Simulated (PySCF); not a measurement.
# GaH₅O: geometry relaxation

GaH₅O, computed with PBE0-D3(BJ)/def2-TZVPD geometry optimisation, gas phase (PySCF 2.14.0).

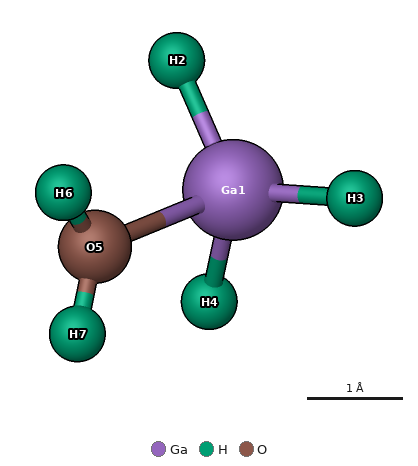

The starting structure (ball-and-stick view, seen at a tilt; atoms are numbered from 1 in the order of the input). Sticks mark near contacts. Bond lengths as drawn: Ga–H 1.52 to 1.57 Å, Ga–O 2.09 Å and H–O 0.96 Å.

## Results in brief

```json
{"quantity": "outcome", "value": "converged"}
{"quantity": "total energy", "value": "−2002.765166 hartree"}
{"quantity": "dipole moment", "value": "3.79 D"}
{"quantity": "point group", "value": "C1"}
{"quantity": "hardware", "value": "1 CPU thread, shared host"}
{"quantity": "wall time", "value": "1.8 min"}
{"quantity": "peak memory", "value": "0.54 GiB"}
```

## Input
```
{"job": {"xc": "PBE0", "basis": "def2-TZVPD", "d3": "d3bj", "grid": 2, "kind": "geom", "shake": 0.01}, "charge": 0, "multiplicity": 1, "parts": [{"atoms": "0-3", "charge": 0, "multiplicity": 1}, {"atoms": "4-6", "charge": 0, "multiplicity": 1}]}
Ga    -0.138778    -0.126472     0.113978
H      1.380944    -0.118636     0.069211
H     -0.933660    -1.021908    -0.897458
H     -0.874201     1.126934     0.684820
O     -0.339706    -1.272780     1.848977
H      0.162545    -2.070405     2.011711
H     -1.120137    -1.263959     2.410471
```

The first line tells a small driver script what to run in PySCF; the rest is the geometry in Å.

Launched with:
```bash
OMP_NUM_THREADS=1 python <driver script> task.json out
```

## Log
```
step   0  E = -2002.76202682  max force = 0.016914
step   1  E = -2002.76320180  max force = 0.003754
step   2  E = -2002.76376812  max force = 0.005063
step   3  E = -2002.76420413  max force = 0.004752
step   4  E = -2002.76446763  max force = 0.003588
step   5  E = -2002.76468233  max force = 0.002333
step   6  E = -2002.76483498  max force = 0.001979
step   7  E = -2002.76501603  max force = 0.001259
step   8  E = -2002.76510420  max force = 0.000924
step   9  E = -2002.76513731  max force = 0.000844
step  10  E = -2002.76505208  max force = 0.001464
step  11  E = -2002.76514812  max force = 0.000888
step  12  E = -2002.76516529  max force = 0.000272
step  13  E = -2002.76516604  max force = 0.000074
optimisation converged
```

## Trajectory as extended XYZ (Å, eV, eV/Å), 14 frames, from step=0 to step=13
```
7
Properties=species:S:1:pos:R:3:forces:R:3 step=0 energy=-54497.93062
Ga   -0.1388   -0.1265    0.1140   -0.6581   0.2391  -0.3664
H     1.3809   -0.1186    0.0692    0.8698  -0.0630  -0.0089
H    -0.9337   -1.0219   -0.8975   -0.0692  -0.1403  -0.0928
H    -0.8742    1.1269    0.6848   -0.1457   0.1970   0.1181
O    -0.3397   -1.2728    1.8490   -0.0850  -0.0001   0.3981
H     0.1626   -2.0704    2.0117    0.0461  -0.1969   0.0341
H    -1.1201   -1.2640    2.4105    0.0421  -0.0358  -0.0822
7
Properties=species:S:1:pos:R:3:forces:R:3 step=1 energy=-54497.96259
Ga   -0.0981   -0.1118    0.0636    0.0336  -0.0019  -0.0752
H     1.4851   -0.1192    0.0249   -0.1441  -0.0022   0.0032
H    -0.9048   -1.0550   -0.9282    0.0884   0.0861   0.0937
H    -0.8638    1.1334    0.6932    0.0796  -0.1511  -0.0579
O    -0.3367   -1.2956    1.8897    0.0270   0.1930   0.0402
H     0.0546   -2.1131    2.2058   -0.0109  -0.0376  -0.1103
H    -1.1997   -1.1860    2.2924   -0.0736  -0.0863   0.1062
7
Properties=species:S:1:pos:R:3:forces:R:3 step=2 energy=-54497.97800
Ga   -0.0964   -0.1132    0.0666   -0.0096  -0.0125   0.0027
H     1.4776   -0.1275    0.0359   -0.0104  -0.0126   0.0115
H    -0.8929   -1.0603   -0.9118    0.0118  -0.0102  -0.0067
H    -0.8566    1.1286    0.6769    0.0073  -0.0028  -0.0169
O    -0.3494   -1.2716    1.9069    0.0789   0.2604  -0.0158
H     0.0658   -2.1041    2.1427   -0.1231  -0.0544  -0.0207
H    -1.2116   -1.1993    2.3241    0.0451  -0.1679   0.0459
7
Properties=species:S:1:pos:R:3:forces:R:3 step=3 energy=-54497.98987
Ga   -0.0971   -0.1124    0.0755   -0.0717   0.0077   0.0376
H     1.4706   -0.1434    0.0581    0.0891  -0.0174   0.0271
H    -0.8770   -1.0778   -0.8891   -0.0445  -0.0688  -0.0546
H    -0.8517    1.1407    0.6465   -0.0359   0.0924  -0.0026
O    -0.3576   -1.2347    1.9349    0.1735   0.2444  -0.0243
H     0.0641   -2.0889    2.0469   -0.1312  -0.1133   0.0459
H    -1.2147   -1.2308    2.3687    0.0208  -0.1449  -0.0292
7
Properties=species:S:1:pos:R:3:forces:R:3 step=4 energy=-54497.99704
Ga   -0.1001   -0.1092    0.0848   -0.0886   0.0344   0.0307
H     1.4678   -0.1562    0.0854    0.0873  -0.0147   0.0237
H    -0.8710   -1.0986   -0.8649   -0.0466  -0.0645  -0.0419
H    -0.8508    1.1628    0.6141   -0.0353   0.0935  -0.0087
O    -0.3532   -1.2075    1.9580    0.1845   0.1052   0.0323
H     0.0514   -2.0782    1.9687   -0.0767  -0.1007   0.0497
H    -1.2074   -1.2605    2.3953   -0.0245  -0.0533  -0.0857
7
Properties=species:S:1:pos:R:3:forces:R:3 step=5 energy=-54498.00288
Ga   -0.1045   -0.1026    0.0897   -0.0513   0.0150   0.0020
H     1.4673   -0.1605    0.1014    0.0288  -0.0004   0.0057
H    -0.8761   -1.1094   -0.8491   -0.0206  -0.0191  -0.0067
H    -0.8521    1.1867    0.5916   -0.0111   0.0302  -0.0078
O    -0.3404   -1.2015    1.9660    0.1200  -0.0611   0.1067
H     0.0419   -2.0839    1.9510    0.0017  -0.0148  -0.0134
H    -1.1995   -1.2760    2.3909   -0.0675   0.0503  -0.0864
7
Properties=species:S:1:pos:R:3:forces:R:3 step=6 energy=-54498.00703
Ga   -0.1067   -0.0998    0.0974   -0.0195   0.0131  -0.0113
H     1.4691   -0.1617    0.1139   -0.0299   0.0056  -0.0130
H    -0.8846   -1.1219   -0.8271    0.0096   0.0181   0.0228
H    -0.8523    1.2039    0.5763    0.0120  -0.0277  -0.0085
O    -0.3272   -1.1981    1.9779    0.0772  -0.0969   0.1018
H     0.0384   -2.0877    1.9296    0.0014   0.0316  -0.0139
H    -1.2001   -1.2820    2.3733   -0.0509   0.0561  -0.0779
7
Properties=species:S:1:pos:R:3:forces:R:3 step=7 energy=-54498.01196
Ga   -0.1075   -0.0975    0.1114    0.0367   0.0057  -0.0271
H     1.4706   -0.1585    0.1179   -0.0647   0.0112  -0.0282
H    -0.8958   -1.1376   -0.7883    0.0232   0.0346   0.0339
H    -0.8508    1.2182    0.5662    0.0200  -0.0643   0.0076
O    -0.3071   -1.1971    1.9975    0.0164  -0.0533   0.0550
H     0.0348   -2.0937    1.9105   -0.0008   0.0401  -0.0063
H    -1.2077   -1.2811    2.3263   -0.0308   0.0261  -0.0348
7
Properties=species:S:1:pos:R:3:forces:R:3 step=8 energy=-54498.01436
Ga   -0.1038   -0.0985    0.1190    0.0475   0.0032  -0.0249
H     1.4726   -0.1516    0.1066   -0.0447   0.0075  -0.0251
H    -0.8996   -1.1456   -0.7641    0.0158   0.0204   0.0201
H    -0.8487    1.2140    0.5745    0.0087  -0.0440   0.0161
O    -0.2989   -1.1964    2.0096   -0.0081   0.0039   0.0170
H     0.0319   -2.0952    1.9068   -0.0080   0.0139   0.0033
H    -1.2169   -1.2740    2.2891   -0.0113  -0.0050  -0.0066
7
Properties=species:S:1:pos:R:3:forces:R:3 step=9 energy=-54498.01526
Ga   -0.0978   -0.0987    0.1173    0.0341  -0.0272  -0.0189
H     1.4750   -0.1392    0.0786   -0.0034   0.0049  -0.0108
H    -0.8993   -1.1423   -0.7606    0.0006   0.0032  -0.0038
H    -0.8472    1.1994    0.5978   -0.0059  -0.0080   0.0208
O    -0.2980   -1.2006    2.0076   -0.0173   0.0434   0.0271
H     0.0294   -2.1036    1.9424   -0.0075   0.0045  -0.0257
H    -1.2255   -1.2623    2.2583   -0.0006  -0.0208   0.0112
7
Properties=species:S:1:pos:R:3:forces:R:3 step=10 energy=-54498.01294
Ga   -0.0883   -0.1064    0.1287   -0.0304   0.0517   0.0176
H     1.4795   -0.1363    0.0662    0.0501  -0.0091   0.0102
H    -0.8911   -1.1618   -0.7293   -0.0197  -0.0374  -0.0200
H    -0.8443    1.1819    0.6147   -0.0189   0.0482  -0.0057
O    -0.3000   -1.1844    2.0347    0.0108   0.0414  -0.0711
H     0.0188   -2.0798    1.8841   -0.0137  -0.0753   0.0600
H    -1.2379   -1.2606    2.2423    0.0218  -0.0194   0.0091
7
Properties=species:S:1:pos:R:3:forces:R:3 step=11 energy=-54498.01555
Ga   -0.0924   -0.1034    0.1213   -0.0141   0.0174   0.0068
H     1.4777   -0.1381    0.0717    0.0272  -0.0041   0.0038
H    -0.8928   -1.1511   -0.7500   -0.0106  -0.0191  -0.0126
H    -0.8460    1.1879    0.6080   -0.0119   0.0248   0.0018
O    -0.3020   -1.1909    2.0200    0.0180   0.0457  -0.0235
H     0.0242   -2.0899    1.9107   -0.0215  -0.0409   0.0262
H    -1.2321   -1.2619    2.2597    0.0127  -0.0238  -0.0024
7
Properties=species:S:1:pos:R:3:forces:R:3 step=12 energy=-54498.01602
Ga   -0.0945   -0.1012    0.1177    0.0005  -0.0020  -0.0024
H     1.4774   -0.1384    0.0736    0.0052   0.0003  -0.0004
H    -0.8944   -1.1463   -0.7594   -0.0019  -0.0032  -0.0038
H    -0.8472    1.1923    0.6048   -0.0037   0.0038   0.0040
O    -0.3015   -1.1945    2.0129    0.0055   0.0140   0.0048
H     0.0251   -2.0961    1.9268   -0.0058  -0.0079  -0.0004
H    -1.2283   -1.2632    2.2649    0.0002  -0.0050  -0.0018
7
Properties=species:S:1:pos:R:3:forces:R:3 step=13 energy=-54498.01604
Ga   -0.0941   -0.1012    0.1181    0.0011  -0.0011  -0.0022
H     1.4780   -0.1376    0.0724    0.0019   0.0006  -0.0001
H    -0.8945   -1.1471   -0.7580   -0.0003  -0.0011  -0.0017
H    -0.8474    1.1919    0.6062   -0.0017   0.0009   0.0021
O    -0.3006   -1.1942    2.0141    0.0014   0.0038   0.0019
H     0.0239   -2.0966    1.9267   -0.0019  -0.0026  -0.0011
H    -1.2286   -1.2626    2.2620   -0.0005  -0.0005   0.0011
```

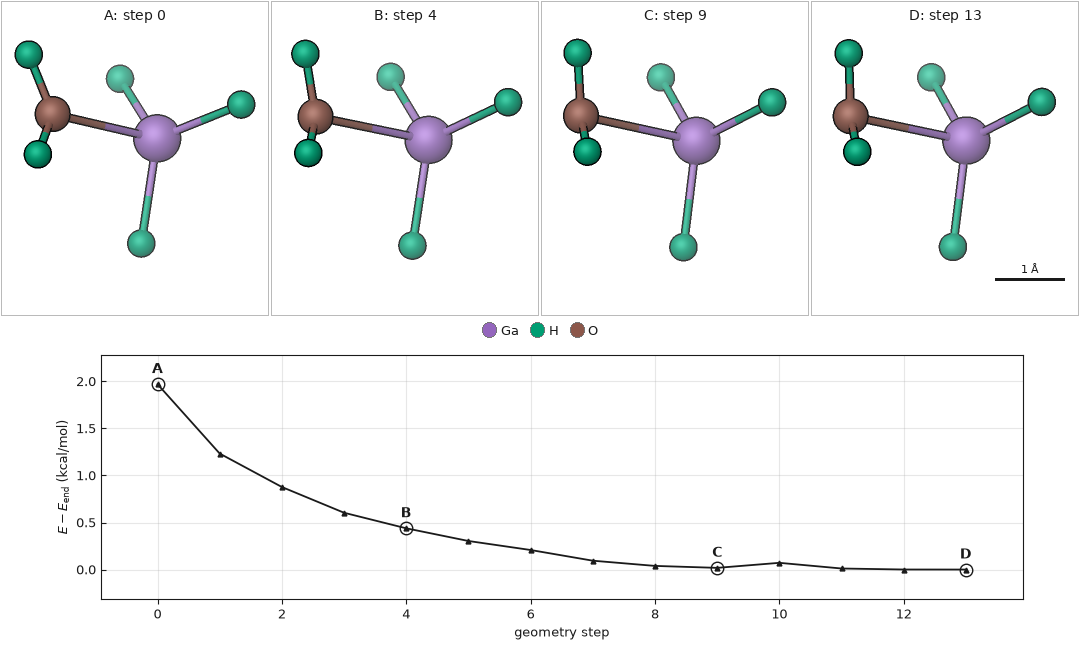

Frames of the relaxation (ball-and-stick view, seen at a tilt) above the curves, on which the letters mark them (steps are counted from 0).

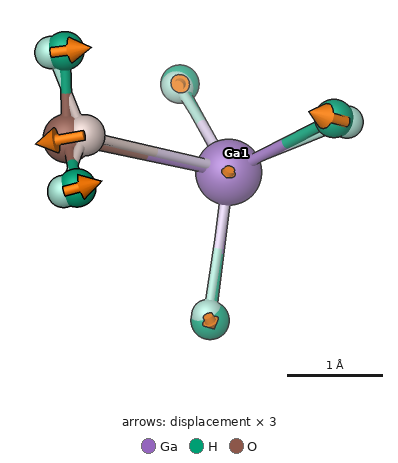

Start (faint) and end (solid) with the displacements as orange arrows, magnified 3 times (ball-and-stick view, seen at a tilt). The two geometries are laid on each other by the best rigid fit. The energy falls by 1.97 kcal/mol in 13 geometry steps. The largest force component goes from 0.87 to 0.0038 eV/Å. The largest moves after the best rigid fit, 0.19 Å, are those of H3 and O5. Largest moves by element: O 0.19 Å, H 0.18 Å, Ga 0.05 Å. Among the contacts that change: Ga1–O5 2.089 → 2.198 Å, Ga1–H2 1.520 → 1.573 Å, Ga1–H3 1.567 → 1.582 Å, Ga1–H4 1.561 → 1.574 Å. Among the angles that change: Ga1–O5–H7 123.9° → 110.4°, Ga1–O5–H6 123.3° → 110.9°, H3–Ga1–O5 100.0° → 95.8°. (Atoms are counted from 1 in the order of the input.)

Hardware: one thread of Intel Xeon Platinum 8259CL. The machine was shared with other jobs.
